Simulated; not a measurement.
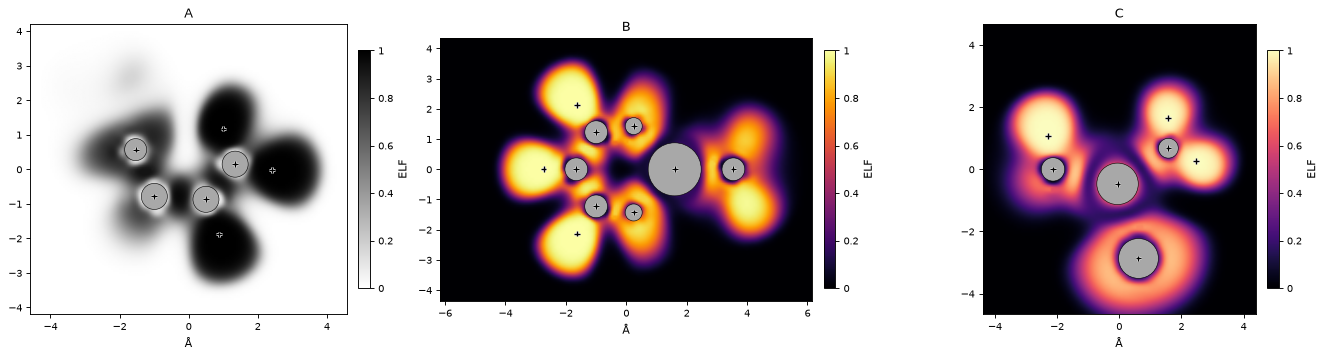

The ELF of 3 systems, each on a plane through atoms (crosses mark nuclei in the plane; grey discs cover the cores).

Theory: RKS PBE0-D4/def2-TZVPP.

System 1: C₃H₉BClNSi, the plane of atoms C4, C5 and H14. Geometry: PBE0-D4/def2-TZVP.

```tsv
atom	x (Å)	y (Å)	z (Å)
B	-1.3859	-0.4876	1.1861
N	-0.3625	-0.6807	0.2466
C	1.0093	-0.2871	0.5567
C	1.3200	1.1575	0.3220
C	0.4712	2.0892	-0.0801
Si	-0.6869	-1.4294	-1.2854
Cl	-0.6012	-0.0964	-2.8467
H	-1.1122	-0.0444	2.2643
H	-2.5080	-0.7831	0.8944
H	1.7094	-0.8983	-0.0277
H	1.2133	-0.5241	1.6070
H	2.3545	1.4263	0.5247
H	-0.5655	1.8642	-0.3008
H	0.7924	3.1152	-0.2118
H	-2.0406	-2.0113	-1.2542
H	0.3699	-2.4326	-1.5509
```

System 2: CH₅BrInN (SMILES [CH3][In]([NH2])[Br]), the plane of atoms C1, In2 and Br4. Geometry: PBE0-D4/def2-TZVP; core potentials replace the inner electrons of In.

```yaml
atoms:
  - { symbol: C, position_ang: [-0.0332, 1.4922, -0.9118] }
  - { symbol: In, position_ang: [-0.3729, -0.3235, 0.1447] }
  - { symbol: N, position_ang: [0.8777, -1.6879, 0.9136] }
  - { symbol: Br, position_ang: [-2.7179, -1.1367, 0.3749] }
  - { symbol: H, position_ang: [-0.4840, 1.4120, -1.9009] }
  - { symbol: H, position_ang: [-0.5132, 2.3098, -0.3737] }
  - { symbol: H, position_ang: [1.0330, 1.6933, -1.0084] }
  - { symbol: H, position_ang: [1.8069, -1.4270, 1.2051] }
  - { symbol: H, position_ang: [0.4920, -2.3786, 1.5394] }
```

System 3: C₄H₆O₂Zn, the plane of atoms C4, C5 and H12. Geometry: PBE0-D4/def2-TZVP.

```yaml
atoms:
  - { symbol: C, position_ang: [0.0219, -1.2146, 2.6846] }
  - { symbol: Zn, position_ang: [0.0074, -0.4113, 0.9141] }
  - { symbol: O, position_ang: [-0.0667, -1.1549, -0.9098] }
  - { symbol: C, position_ang: [-0.0676, -0.4587, -1.9605] }
  - { symbol: C, position_ang: [-0.0185, 0.9297, -2.0540] }
  - { symbol: C, position_ang: [0.0405, 1.7773, -0.9510] }
  - { symbol: O, position_ang: [0.0593, 1.4488, 0.2658] }
  - { symbol: H, position_ang: [-0.6014, -2.1105, 2.7094] }
  - { symbol: H, position_ang: [-0.3476, -0.5131, 3.4348] }
  - { symbol: H, position_ang: [1.0379, -1.5040, 2.9629] }
  - { symbol: H, position_ang: [-0.1128, -1.0207, -2.9037] }
  - { symbol: H, position_ang: [-0.0271, 1.3750, -3.0397] }
  - { symbol: H, position_ang: [0.0746, 2.8569, -1.1530] }
```

**Which map belongs to which system?**

Panel A is system 1, C₃H₉BClNSi: the plane holds N, C and H. C–C (1.32 Å): the ELF peaks at about 0.90 between the atoms: a short, multiple covalent bond. Panel B is system 3, C₄H₆O₂Zn: the plane holds C, Zn, O and H. C–O (1.26 Å): the ELF peaks at about 0.85 between the atoms, as expected for a short, strongly polar bond. Panel C is system 2, CH₅BrInN: the plane holds C, In, N, Br and H. In–N (2.00 Å): the ELF peaks at about 0.85 in the valence shell of N, 0.6 Å from its nucleus, and drops to about 0.15 between the two atoms.

Run times: 3 timed runs behind this (PBE0-D4/def2-TZVPP single point; inputs of 9 to 16 atoms) took 1.8 to 9.5 s of wall time each, on 4 to 8 threads of Arm Neoverse V1 or Intel Xeon 6975P-C. Launch command of the longest: `dft run in.yaml --threads 8 --pin off --events-out ev --progress --plain --max-ram 18278MiB`. The hosts were shared, and the program was a development build.
